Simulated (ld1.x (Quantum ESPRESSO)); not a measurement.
# Neodymium: generating and testing a PAW potential

Aim: build the potential from the settings below, then test how well it stands in for the atom: other configurations, scattering, ghost states and the plane-wave cutoff that it needs.

Method: ld1.x (Quantum ESPRESSO) 7.5, PBEsol, scalar-relativistic.

## (1) The atom and the settings

Typed settings, in words:

* element: neodymium (Nd, Z = 60)
* type: PAW
* frozen core: [Kr] 4d10
* valence charge: 14
* reference configuration: 4f3 5s2 5p6 5d1 6s2 6p0
* partial waves: 5s (bound): rcut 2.06, rcutus 2.18 bohr; 6s (bound): rcut 2.06, rcutus 2.18 bohr; 5p (bound): rcut 2.55, rcutus 2.75 bohr; 6p (bound, empty): rcut 2.55, rcutus 2.75 bohr; 5d (bound): rcut 3.55, rcutus 3.90 bohr; 5d channel at 1 Ry: rcut 3.55, rcutus 3.90 bohr; 4f (bound): rcut 1.20, rcutus 1.65 bohr; 4f channel at 4.3 Ry: rcut 1.20, rcutus 1.65 bohr
* local potential: all-electron potential smoothed inside 3.25 bohr (lloc = -1)
* core correction: a·sin(br)/r model core, default radius (core density twice the valence density)
* augmentation charge: BG, radius 0.85 bohr

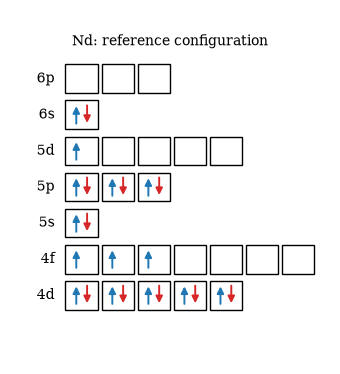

The outer shells as boxes. The arrows follow Hund's rule for the drawing; the calculation itself is spin-unpolarised.

The nodes and maxima of the atom's own shells, from an earlier all-electron run, set the scale for the radii.

All-electron outer shells of the reference configuration (PBEsol, scalar-relativistic, ld1.x):

| shell | level (eV) | outermost node (bohr) | outermost maximum (bohr) |
| --- | --- | --- | --- |
| 4p | -232.46 | 0.32 | 0.59 |
| 4d | -123.03 | 0.29 | 0.62 |
| 5s | -43.72 | 0.72 | 1.31 |
| 5p | -24.68 | 0.77 | 1.46 |
| 4f | -6.94 | – | 0.65 |
| 6s | -3.89 | 1.74 | 3.60 |
| 5d | -2.94 | 0.87 | 2.08 |
| 6p | -1.33 | 2.07 | 4.74 |

## (2) The generation run

The input, Nd.in:

```
 &input
   title='Nd', zed=60., rel=1, dft='PBESOL', iswitch=3,
   config='[Xe] 4f3 5d1 6s2 6p0',
   nld=4, rlderiv=4.25, eminld=-5.0, emaxld=5.0, deld=0.02
 /
 &inputp
   pseudotype=3, lpaw=.true., tm=.true., lloc=-1, rcloc=3.25,
   nlcc=.true.,
   which_augfun='BG', rmatch_augfun=0.85,
   file_pseudopw='Nd.UPF', file_wfcaegen='ae.wfc', file_wfcncgen='nc.wfc', file_beta='beta', file_chi='chi', file_wfcusgen='us.wfc'
 /
8
5S  1  0   2.00   0.00  2.06  2.18  0.0
6S  2  0   2.00   0.00  2.06  2.18  0.0
5P  2  1   6.00   0.00  2.55  2.75  0.0
6P  3  1   0.00   0.00  2.55  2.75  0.0
5D  3  2   1.00   0.00  3.55  3.90  0.0
5D  3  2   0.00   1.00  3.55  3.90  0.0
4F  4  3   3.00   0.00  1.20  1.65  0.0
4F  4  3   0.00   4.30  1.20  1.65  0.0
 &test
   configts(1)='4f3 5s2 5p6 5d1 6s2 6p0'
 /
```

Started as:

```console
$ ld1.x < Nd.in > Nd.out
```

The output, Nd.out (without the banner and most projector matrices):

```text
     Program LD1 v.7.5
     --------------------------- All-electron run ----------------------------

     Nd
     scalar relativistic calculation

     atomic number is 60.00
     dft =PBESOL   lsd =0 sic =0 latt =0  beta=0.20 tr2=1.0E-14
     Exchange-correlation= PBESOL
                           (   1   4  10   8   0   0   0)
     mesh =1257 r(mesh) = 100.04854 a.u. xmin = -7.00 dx = 0.01250
     1 Ry =  13.60569312 eV, c = 137.03599908

     n l     nl                  e(Ry)          e(Ha)          e(eV)
     1 0     1S 1( 2.00)     -3189.1466     -1594.5733    -43390.5496
     2 0     2S 1( 2.00)      -516.2535      -258.1267     -7023.9865
     2 1     2P 1( 6.00)      -461.5952      -230.7976     -6280.3232
     3 0     3S 1( 2.00)      -112.4279       -56.2140     -1529.6597
     3 1     3P 1( 6.00)       -95.1936       -47.5968     -1295.1752
     4 0     4S 1( 2.00)       -22.7424       -11.3712      -309.4258
     4 1     4P 1( 6.00)       -17.0856        -8.5428      -232.4610
     3 2     3D 1(10.00)       -71.2705       -35.6353      -969.6850
     5 0     5S 1( 2.00)        -3.2136        -1.6068       -43.7238
     5 1     5P 1( 6.00)        -1.8137        -0.9069       -24.6769
     4 2     4D 1(10.00)        -9.0424        -4.5212      -123.0282
     4 3     4F 1( 3.00)        -0.5103        -0.2552        -6.9431
     5 2     5D 1( 1.00)        -0.2162        -0.1081        -2.9416
     6 0     6S 1( 2.00)        -0.2862        -0.1431        -3.8938
     6 1     6P 1( 0.00)        -0.0975        -0.0487        -1.3263

     final scf error:  4.1E-15 reached in  34 iterations

     Etot =  -19240.804047 Ry,   -9620.402024 Ha, -261784.475306 eV

     Ekin =   20478.181683 Ry,   10239.090842 Ha,  278619.855696 eV
     Encl =  -46713.953908 Ry,  -23356.976954 Ha, -635575.721434 eV
     Eh   =    7431.496892 Ry,    3715.748446 Ha,  101110.666163 eV
     Exc  =    -436.528715 Ry,    -218.264357 Ha,   -5939.275732 eV

     normalization and overlap integrals

     s(1S/1S) =  1.000000  <r> =   0.0236  <r2> =    0.0008  r(max) =   0.0151
     s(2S/2S) =  1.000000  <r> =   0.1010  <r2> =    0.0120  r(max) =   0.0857
     s(2P/2P) =  1.000000  <r> =   0.0888  <r2> =    0.0096  r(max) =   0.0693
     s(3S/3S) =  1.000000  <r> =   0.2665  <r2> =    0.0811  r(max) =   0.2449
     s(3P/3P) =  1.000000  <r> =   0.2646  <r2> =    0.0811  r(max) =   0.2389
     s(4S/4S) =  1.000000  <r> =   0.6065  <r2> =    0.4150  r(max) =   0.5659
     s(4P/4P) =  1.000000  <r> =   0.6418  <r2> =    0.4683  r(max) =   0.5875
     s(3D/3D) =  1.000000  <r> =   0.2418  <r2> =    0.0689  r(max) =   0.1956
     s(5S/5S) =  1.000000  <r> =   1.4474  <r2> =    2.3547  r(max) =   1.3076
     s(5P/5P) =  1.000000  <r> =   1.6838  <r2> =    3.2175  r(max) =   1.4632
     s(4D/4D) =  1.000000  <r> =   0.7034  <r2> =    0.5738  r(max) =   0.6176
     s(4F/4F) =  1.000000  <r> =   0.9998  <r2> =    1.3206  r(max) =   0.6493
     s(5D/5D) =  1.000000  <r> =   2.8874  <r2> =   10.1564  r(max) =   2.0764
     s(6S/6S) =  1.000000  <r> =   4.1946  <r2> =   19.9304  r(max) =   3.5990
     s(6P/6P) =  1.000000  <r> =   5.7471  <r2> =   37.9900  r(max) =   4.7382

     ------------------------ End of All-electron run ------------------------

     --------------------- Generating PAW atomic setup --------------------

      Generating local potential from pseudized AE potential:
      Matching radius rcloc =   3.2500

      Local pseudo, rcloc= 3.257 Estimated cut-off energy=     2.29 Ry

      Computing core charge for nlcc:

       r > 0.99 : true rho core
       r < 0.99 : rho core = a sin(br)/r    a=  22.59  b=   2.71

      Integrated core pseudo-charge :  10.64
      Wfc-us  5S rcutus= 2.183  Estimated cut-off energy=    11.42 Ry
      Wfc-us  6S rcutus= 2.183  Estimated cut-off energy=    22.57 Ry
      Wfc-us  5P rcutus= 2.734  Estimated cut-off energy=    11.51 Ry
      Wfc-us  6P rcutus= 2.734  Estimated cut-off energy=    21.36 Ry
      Wfc-us  5D rcutus= 3.879  Estimated cut-off energy=     7.76 Ry
      Wfc-us  5D rcutus= 3.879  Estimated cut-off energy=     7.03 Ry
      Wfc-us  4F rcutus= 1.658  Estimated cut-off energy=    58.06 Ry
      Wfc-us  4F rcutus= 1.658  Estimated cut-off energy=    53.62 Ry

     Required augmentation: BG   radius:    0.850000
     Message from routine us2paw:
     WARNING: using Bloechl style augmentation functions is not a good idea, as analytical overlap are not implemented in pwscf: use BESSEL or GAUSS instead.
     Message from routine us2paw:
     WARNING: using Bloechl style augmentation functions is not a good idea, as analytical overlap are not implemented in pwscf: use BESSEL or GAUSS instead.
     Message from routine us2paw:
     WARNING: using Bloechl style augmentation functions is not a good idea, as analytical overlap are not implemented in pwscf: use BESSEL or GAUSS instead.
     Message from routine us2paw:
     WARNING: using Bloechl style augmentation functions is not a good idea, as analytical overlap are not implemented in pwscf: use BESSEL or GAUSS instead.
     [... 1 repeated line left out ...]
     WARNING: using Bloechl style augmentation functions is not a good idea, as analytical overlap are not implemented in pwscf: use BESSEL or GAUSS instead.
     [... 1 repeated line left out ...]
     WARNING: using Bloechl style augmentation functions is not a good idea, as analytical overlap are not implemented in pwscf: use BESSEL or GAUSS instead.
     [... 1 repeated line left out ...]
     WARNING: using Bloechl style augmentation functions is not a good idea, as analytical overlap are not implemented in pwscf: use BESSEL or GAUSS instead.
     [... 1 repeated line left out ...]
     WARNING: using Bloechl style augmentation functions is not a good idea, as analytical overlap are not implemented in pwscf: use BESSEL or GAUSS instead.
     [... 1 repeated line left out ...]
     WARNING: using Bloechl style augmentation functions is not a good idea, as analytical overlap are not implemented in pwscf: use BESSEL or GAUSS instead.
     [... 1 repeated line left out ...]
     WARNING: using Bloechl style augmentation functions is not a good idea, as analytical overlap are not implemented in pwscf: use BESSEL or GAUSS instead.
     [... 1 repeated line left out ...]
     WARNING: using Bloechl style augmentation functions is not a good idea, as analytical overlap are not implemented in pwscf: use BESSEL or GAUSS instead.
     [... 1 repeated line left out ...]
     WARNING: using Bloechl style augmentation functions is not a good idea, as analytical overlap are not implemented in pwscf: use BESSEL or GAUSS instead.
     [... 1 repeated line left out ...]
     WARNING: using Bloechl style augmentation functions is not a good idea, as analytical overlap are not implemented in pwscf: use BESSEL or GAUSS instead.
     [... 1 repeated line left out ...]
     WARNING: using Bloechl style augmentation functions is not a good idea, as analytical overlap are not implemented in pwscf: use BESSEL or GAUSS instead.
     [... 1 repeated line left out ...]
     WARNING: using Bloechl style augmentation functions is not a good idea, as analytical overlap are not implemented in pwscf: use BESSEL or GAUSS instead.
     [... 1 repeated line left out ...]
     WARNING: using Bloechl style augmentation functions is not a good idea, as analytical overlap are not implemented in pwscf: use BESSEL or GAUSS instead.
     [... 1 repeated line left out ...]
     WARNING: using Bloechl style augmentation functions is not a good idea, as analytical overlap are not implemented in pwscf: use BESSEL or GAUSS instead.
     [... 1 repeated line left out ...]
     WARNING: using Bloechl style augmentation functions is not a good idea, as analytical overlap are not implemented in pwscf: use BESSEL or GAUSS instead.
     [... 1 repeated line left out ...]
     WARNING: using Bloechl style augmentation functions is not a good idea, as analytical overlap are not implemented in pwscf: use BESSEL or GAUSS instead.
     [... 1 repeated line left out ...]
     WARNING: using Bloechl style augmentation functions is not a good idea, as analytical overlap are not implemented in pwscf: use BESSEL or GAUSS instead.
     [... 1 repeated line left out ...]
     WARNING: using Bloechl style augmentation functions is not a good idea, as analytical overlap are not implemented in pwscf: use BESSEL or GAUSS instead.
     [... 1 repeated line left out ...]
     WARNING: using Bloechl style augmentation functions is not a good idea, as analytical overlap are not implemented in pwscf: use BESSEL or GAUSS instead.
     [... 1 repeated line left out ...]
     WARNING: using Bloechl style augmentation functions is not a good idea, as analytical overlap are not implemented in pwscf: use BESSEL or GAUSS instead.
     [... 1 repeated line left out ...]
     WARNING: using Bloechl style augmentation functions is not a good idea, as analytical overlap are not implemented in pwscf: use BESSEL or GAUSS instead.
     [... 1 repeated line left out ...]
     WARNING: using Bloechl style augmentation functions is not a good idea, as analytical overlap are not implemented in pwscf: use BESSEL or GAUSS instead.
     [... 1 repeated line left out ...]
     WARNING: using Bloechl style augmentation functions is not a good idea, as analytical overlap are not implemented in pwscf: use BESSEL or GAUSS instead.
     [... 1 repeated line left out ...]
     WARNING: using Bloechl style augmentation functions is not a good idea, as analytical overlap are not implemented in pwscf: use BESSEL or GAUSS instead.
     [... 1 repeated line left out ...]
     WARNING: using Bloechl style augmentation functions is not a good idea, as analytical overlap are not implemented in pwscf: use BESSEL or GAUSS instead.
     [... 1 repeated line left out ...]
     WARNING: using Bloechl style augmentation functions is not a good idea, as analytical overlap are not implemented in pwscf: use BESSEL or GAUSS instead.
     [... 1 repeated line left out ...]
     WARNING: using Bloechl style augmentation functions is not a good idea, as analytical overlap are not implemented in pwscf: use BESSEL or GAUSS instead.
     Gaussians generated with zeta:    46.761462

     Estimated PAW energy = -529.739897 Ryd

     The PAW screened D coefficients
    -0.21127     0.16465     0.00000     0.00000     0.00000     0.00000
     0.00000     0.00000
     0.16465    -0.00029     0.00000     0.00000     0.00000     0.00000
     0.00000     0.00000
     0.00000     0.00000    -1.40235    -0.22538     0.00000     0.00000
     0.00000     0.00000
     0.00000     0.00000    -0.22538    -0.29783     0.00000     0.00000
     0.00000     0.00000
     0.00000     0.00000     0.00000     0.00000    -0.26046    -0.02379
     0.00000     0.00000
     0.00000     0.00000     0.00000     0.00000    -0.02379     0.16334
     0.00000     0.00000
     0.00000     0.00000     0.00000     0.00000     0.00000     0.00000
    -3.32295     1.25768
     0.00000     0.00000     0.00000     0.00000     0.00000     0.00000
     1.25768     0.15817

     The PAW descreened D coefficients (US)
    -7.93385    -3.03347     0.00000     0.00000     0.00000     0.00000
     0.00000     0.00000
    -3.03347    -1.34240     0.00000     0.00000     0.00000     0.00000
     0.00000     0.00000
     0.00000     0.00000     0.63203    -2.16840     0.00000     0.00000
     0.00000     0.00000
     0.00000     0.00000    -2.16840    -2.01476     0.00000     0.00000
     0.00000     0.00000
     0.00000     0.00000     0.00000     0.00000     4.29530     3.54591
     0.00000     0.00000
     0.00000     0.00000     0.00000     0.00000     3.54591     1.99842
     0.00000     0.00000
     0.00000     0.00000     0.00000     0.00000     0.00000     0.00000
     3.95910     4.57360
     0.00000     0.00000     0.00000     0.00000     0.00000     0.00000
     4.57360     1.41181

     ------------------- End of pseudopotential generation -------------------

     [... the all-electron block is printed once more ...]


     Computing logarithmic derivative in   4.26066
     Computing logarithmic derivative in   4.26066
     Computing the partial wave expansion
     R is outside the sphere for l=    0 j= 0.00
     R is outside the sphere for l=    0 j= 0.00
     R is outside the sphere for l=    1 j= 0.00
     R is outside the sphere for l=    1 j= 0.00
     R is outside the sphere for l=    2 j= 0.00
     R is outside the sphere for l=    2 j= 0.00
     R is outside the sphere for l=    3 j= 0.00
     R is outside the sphere for l=    3 j= 0.00

     ---------------------- Testing the pseudopotential ----------------------

     Nd
     scalar relativistic calculation

     atomic number is 60.00   valence charge is 14.00
     dft = SLA  PW   PSX  PSC   lsd =0 sic =0 latt =0  beta=0.20 tr2=1.0E-14
     mesh =1257 r(mesh) = 100.04854 xmin = -7.00 dx = 0.01250

     n l     nl             e AE (Ry)        e PS (Ry)    De AE-PS (Ry)
     4 3     4F   1( 3.00)       -0.51031       -0.51031       -0.00000
     1 0     5S   1( 2.00)       -3.21364       -3.21360       -0.00004
     2 1     5P   1( 6.00)       -1.81372       -1.81371       -0.00001
     3 2     5D   1( 1.00)       -0.21620       -0.21620        0.00000
     2 0     6S   1( 2.00)       -0.28619       -0.28618       -0.00001
     3 1     6P   1( 0.00)       -0.09748       -0.09747       -0.00001

     eps = 8.2E-15  iter = 10

     Etot =  -19240.804047 Ry,   -9620.402024 Ha, -261784.475306 eV
     Etotps =  -529.739896 Ry,    -264.869948 Ha,   -7207.478460 eV

     Ekin =     215.080881 Ry,     107.540440 Ha,    2926.324463 eV
     Encl =    -406.310771 Ry,    -203.155386 Ha,   -5528.139666 eV
     Ehrt =      98.018731 Ry,      49.009365 Ha,    1333.612771 eV
     Ecxc =    -436.528736 Ry,    -218.264368 Ha,   -5939.276027 eV
     (Ecc =     -21.221056 Ry,     -10.610528 Ha,    -288.727172 eV)

     ---------------------- End of pseudopotential test ----------------------
```

It took 1.8 s on 1 thread of Neoverse-V1, shared host. (Generation and the later configuration tests together.)

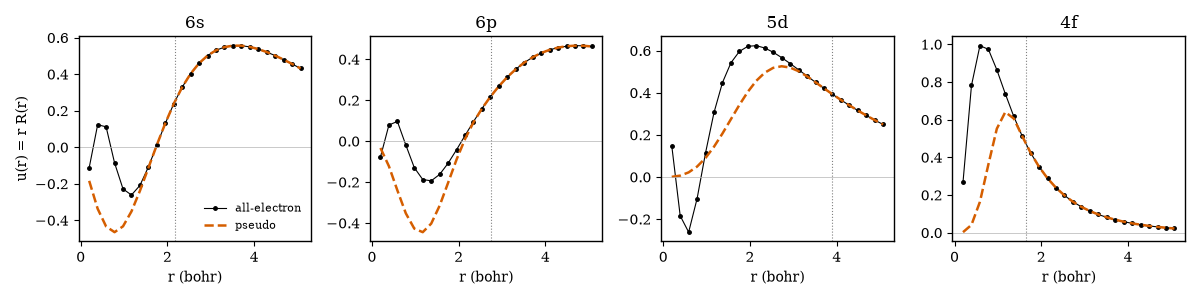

All-electron and pseudo partial waves (6s, 6p, 5d, 4f), with the matching radii dotted. The curves join 26 sampled radii, too few to resolve the innermost nodes.

## (3) Configuration tests

The input, Nd.test.in:

```
 &input
   title='Nd', zed=60., rel=1, dft='PBESOL', iswitch=2,
   config='[Xe] 4f3 5d1 6s2 6p0'
 /
 &test
   file_pseudo='Nd.UPF', nconf=8,
   configts(1)='4f3 5s2 5p6 5d1 6s2 6p0',
   configts(2)='4f4 5s2 5p6 5d0 6s2 6p0',
   configts(3)='4f4 5s2 5p6 5d0 6s1 6p0',
   configts(4)='4f4 5s2 5p6 5d0 6s0 6p0',
   configts(5)='4f4 5s2 5p6 5d1 6s0 6p0',
   configts(6)='4f3 5s2 5p6 5d1 6s1 6p0',
   configts(7)='4f4 5s2 5p6 5d0 6s1 6p1',
   configts(8)='4f4 5s2 5p6 5d0 6s1.5 6p0'
 /
```

Started as:

```console
$ ld1.x < Nd.test.in > Nd.test.out
```

Nd.test.out, the pseudopotential blocks:

```text
     ---------------------- Testing the pseudopotential ----------------------

     Nd
     scalar relativistic calculation

     atomic number is 60.00   valence charge is 14.00
     dft =SLA  PW   PSX  PSC   lsd =0 sic =0 latt =0  beta=0.20 tr2=1.0E-14
     mesh =1257 r(mesh) = 100.04854 xmin = -7.00 dx = 0.01250

     n l     nl             e AE (Ry)        e PS (Ry)    De AE-PS (Ry)
     4 3     4F   1( 3.00)       -0.51031       -0.51031       -0.00000
     1 0     5S   1( 2.00)       -3.21364       -3.21360       -0.00004
     2 1     5P   1( 6.00)       -1.81372       -1.81371       -0.00001
     3 2     5D   1( 1.00)       -0.21620       -0.21620        0.00000
     2 0     6S   1( 2.00)       -0.28619       -0.28618       -0.00001
     3 1     6P   1( 0.00)       -0.09748       -0.09747       -0.00001

     eps = 6.5E-15  iter = 10

     Etot =  -19240.804047 Ry,   -9620.402024 Ha, -261784.475306 eV
     Etotps =  -529.739896 Ry,    -264.869948 Ha,   -7207.478463 eV

     Ekin =     215.080881 Ry,     107.540440 Ha,    2926.324461 eV
     Encl =    -406.310771 Ry,    -203.155386 Ha,   -5528.139668 eV
     Ehrt =      98.018731 Ry,      49.009365 Ha,    1333.612772 eV
     Ecxc =    -436.528736 Ry,    -218.264368 Ha,   -5939.276027 eV
     (Ecc =     -21.221056 Ry,     -10.610528 Ha,    -288.727172 eV)

     ---------------------- End of pseudopotential test ----------------------
```

7 tests gave no usable energy difference (4f4 5s2 5p6 5d0 6s2 6p0; 4f4 5s2 5p6 5d0 6s1 6p0; 4f4 5s2 5p6 5d0 6s0 6p0; 4f4 5s2 5p6 5d1 6s0 6p0; others); the test run stopped with "negative rho".

## (4) Does it scatter like the atom?

Taken from the files of the generation run. The phase is arctan(r·u′/u) with u = r·R, unwrapped, with energies in Ry. A pole is an energy at which the radial function vanishes at the test radius. The pseudo phase is shifted by a multiple of π to meet the all-electron one at the reference energy. Levels narrower than the energy grid can be missing from the poles. The last column is the largest difference on the grid between −1 and +1 Ry.

| channel | radius (bohr) | reference (Ry) | poles AE | poles PS | window around the reference with phases within 0.05 rad (Ry) | largest difference near zero (rad) |
| --- | --- | --- | --- | --- | --- | --- |
| s | 4.26 | -0.29 | -3.21, 0.38, 3.73 | -3.21, 0.38, 3.61 | below 1.7 | 0.002 |
| p | 4.26 | -0.10 | -1.80, 1.02, 4.57 | -1.80, 1.01, 4.10 | below 2.1 | 0.002 |
| d | 4.26 | -0.22 | -0.05, 2.26 | -0.05, 1.88, 3.45 | below 1.8 | 0.003 |
| f | 4.26 | -0.51 | -0.51, 1.55, 4.20 | -0.51, 1.65, 4.20 | below 0.4 | 0.205 |

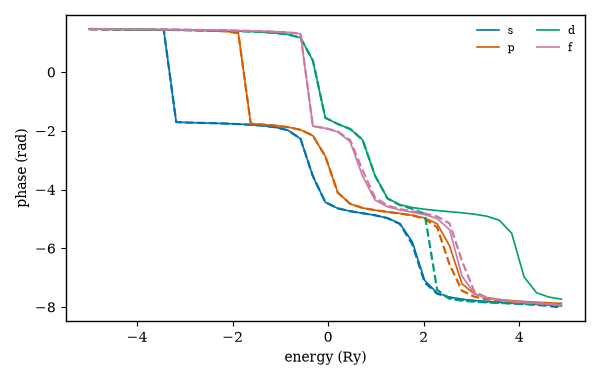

All-electron (solid) and pseudo (dashed) phases against energy.

## (5) Cutoff and ghost test in a Bessel basis

This step uses the generator's waves and projectors in a separate script. Basis: spherical Bessel functions vanishing at 20 bohr, q² up to the cutoff; potential fixed at the reference.

All-electron valence levels (Ry): 5s -3.2136, 6s -0.2862, 5p -1.8137, 6p -0.0975, 5d -0.2162, 4f -0.5103. The lowest levels of each channel (Ry) by cutoff; the last column sums, over occupied levels, occupation times the distance from the level at 400 Ry. A positive value at high cutoff is not a bound level.

```tsv
cutoff (Ry)	s #1	s #2	p #1	p #2	d #1	f #1	Σ f·Δε (mRy)
8	-3.2001	-0.2756	-1.8064	-0.0795	-0.2160	0.0947	1907.8
15	-3.2134	-0.2852	-1.8135	-0.0959	-0.2162	0.0947	1819.2
30	-3.2136	-0.2862	-1.8137	-0.0974	-0.2162	-0.3508	478.7
45	-3.2136	-0.2862	-1.8137	-0.0974	-0.2162	-0.5072	9.4
70	-3.2137	-0.2862	-1.8137	-0.0974	-0.2162	-0.5099	1.4
80	-3.2137	-0.2862	-1.8137	-0.0974	-0.2162	-0.5102	0.4
100	-3.2137	-0.2862	-1.8137	-0.0974	-0.2162	-0.5102	0.3
400	-3.2137	-0.2862	-1.8137	-0.0974	-0.2162	-0.5103	0.0
```

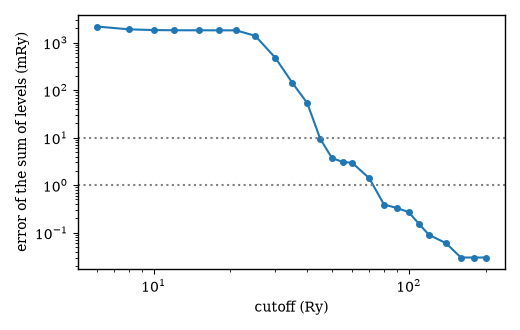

Occupation-weighted error of the valence levels against the cutoff; the dotted lines mark 10 and 1 mRy.

The sum stays within 10 mRy from 45 Ry and within 1 mRy from 80 Ry. The sum leaves out empty levels, which can need more. Ghost test: no level below the all-electron spectrum of its channel (s, p, d, f tested).

## (6) What came out

| quantity | value |
| --- | --- |
| cutoffs for 10 and 1 mRy, occupied levels | 45 Ry and 80 Ry |
| bound ghosts | none found |
| configuration tests | no usable energy difference |
| largest phase difference near zero energy, channels read | 0.205 rad |
| lowest eigenvalue of the overlap (Bessel basis) | 0.099 (p) |

What this shows: The test run broke off, so later configurations gave nothing; no test gave an energy difference. The potential is of middling hardness: the looser tolerance needs 45 Ry. The slowest occupied level is 4f: taken alone it needs 60 Ry to come within 1 mRy, against 15 Ry for 6s. It is free of bound ghosts as far as tested. Of the channels read, f scatters worst near zero energy, by up to 0.21 rad. All of this concerns the isolated atom, not yet a solid.
